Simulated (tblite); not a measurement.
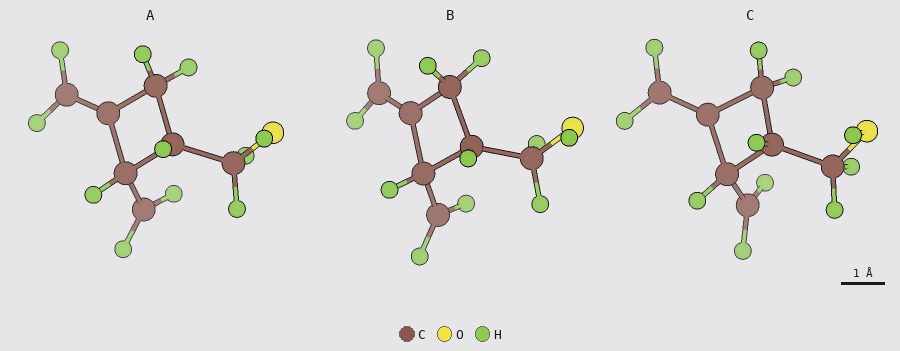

3 geometries from one relaxation of C$_{7}$H$_{11}$O (multiplicity 2), in shuffled order. A ball-and-stick model, seen at a tilt.

The calculation used GFN2-xTB geometry optimisation, gas phase in tblite. 

Put them in the order of the run, from the start to the converged end.

C, A, B. They are steps 0, 58, 135, at +22.3 kJ/mol, +1.58 kJ/mol relative to the last. The atom that moves furthest after the best rigid fit is an H atom (1.10 Å). By element the largest moves are H 1.10 Å, C 0.65 Å, O 0.46 Å. Among the contacts that change: C–C 1.349 → 1.315 Å, C–H 1.118 → 1.093 Å, C–C 1.556 → 1.578 Å, C–C 1.504 → 1.526 Å. Among the angles between lasting bonds that change: C–C–H 115.8° → 111.0°, C–C–C 119.3° → 114.7°, C–C–C 84.4° → 88.8°. Over 135 geometry steps the energy falls by 22.3 kJ/mol. Cost: 0.87 s on 1 thread of Arm Neoverse V1 (shared host).
